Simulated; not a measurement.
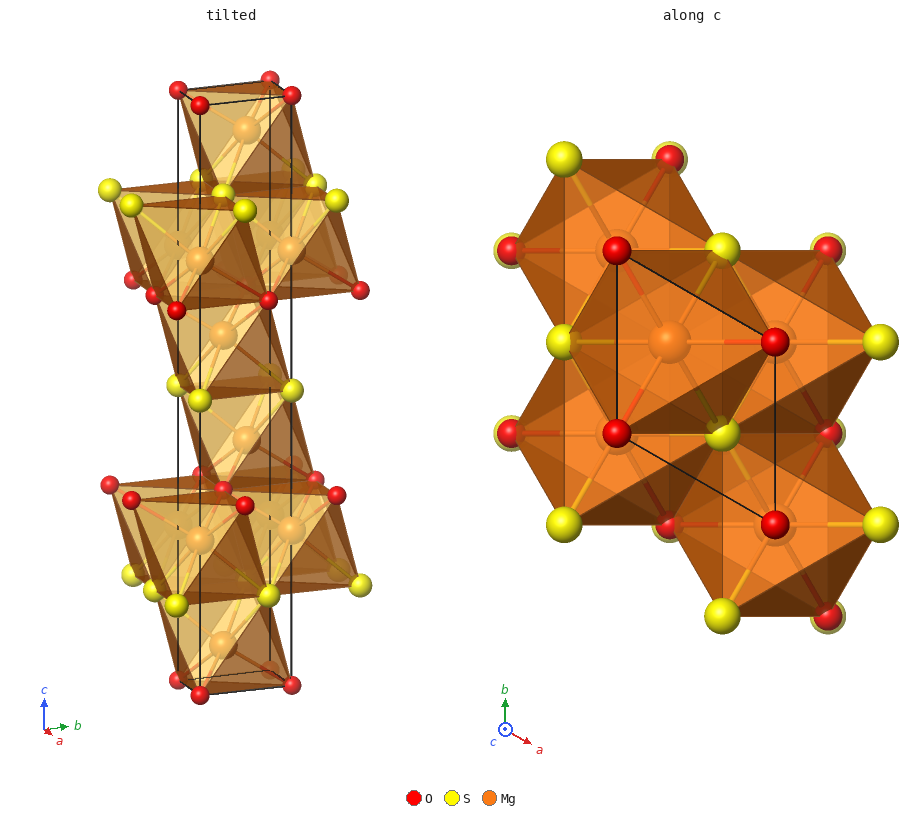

Shown here is a polyhedral view of the crystal, taken slightly off an axis and along the c axis. The box is the conventional unit cell; atoms on or close to its faces, edges and corners are drawn wherever they repeat. A few atoms beyond the faces are included.

Mg2SO, space group R-3m (No. 166), a = 3.186 Å, b = 3.186 Å, c = 15.731 Å, α = 90.00°, β = 90.00°, γ = 120.00°. The model was built from a structure type filled with these elements by a generator (whether the compound takes this form wasn't checked). The cell was then strained or its atoms displaced on purpose. It was run through an electronic-structure code as a DFT input.

This one geometry was computed with an electronic-structure code (DFT, plane waves, PAW) at three levels of theory: HSE06, PBE and r2SCAN. It was relaxed with r2SCAN and then strained.

Question: Which level gives the highest pressure at this volume, and what does that say about its equilibrium volume?

Answer: Highest: PBE (22.7 GPa), which points to the largest equilibrium volume. Lowest, with the smallest volume: HSE06 (19.5 GPa). Levels within 0.5 GPa of each other can't be told apart.

Question: How does the band gap change with the level of theory?

Answer: PBE: a gap of 1.23 eV, direct; r2SCAN: a gap of 1.86 eV, direct; HSE06: a gap of 2.32 eV, direct.

Question: Collect the results in a table.

Answer:
| level | cutoff (eV) | k-mesh of the run's cell | gap (eV) | pressure (GPa) |
| --- | --- | --- | --- | --- |
| HSE06 | 420 | 6×6×6 | 2.32 | 19.5 |
| PBE | 420 | 10×10×10 | 1.23 | 22.7 |
| r2SCAN | 500 | 10×10×10 | 1.86 | 20.1 |

Gaps are taken on the k-mesh, the band path or extra points of each run.

Wall time of the runs with 4 atoms in the input: PBE single point, 1.9 s; r2SCAN single point, 4.2 s; HSE06 single point, 47 s. They ran on 4 threads (processor not recorded). This isn't a like-for-like benchmark. The program was a development build.
